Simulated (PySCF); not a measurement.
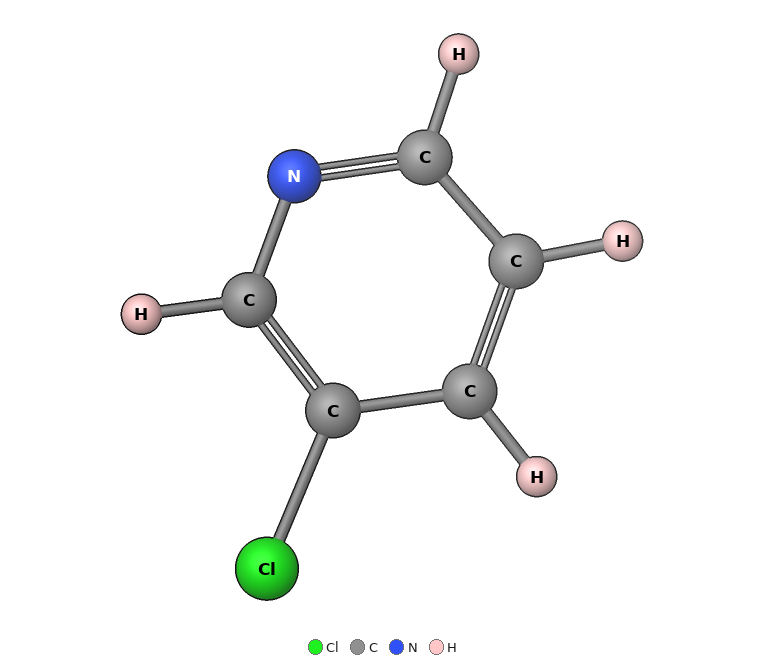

All atoms lie in one plane, which faces the viewer. Computed geometry: PBE0-D3(BJ)/def2-SVP optimisation. No frequency run is at hand to confirm it as a minimum.

### List the symmetry elements and name the point group.

It has 1 mirror plane, so the point group is Cs. The group has 2 operations. The geometry is achiral, and symmetry allows a dipole moment.

The PBE0-D3(BJ)/def2-SVP geometry optimisation behind this (11 atoms in its input) needed 26 s (wall time) on one thread (processor not recorded).
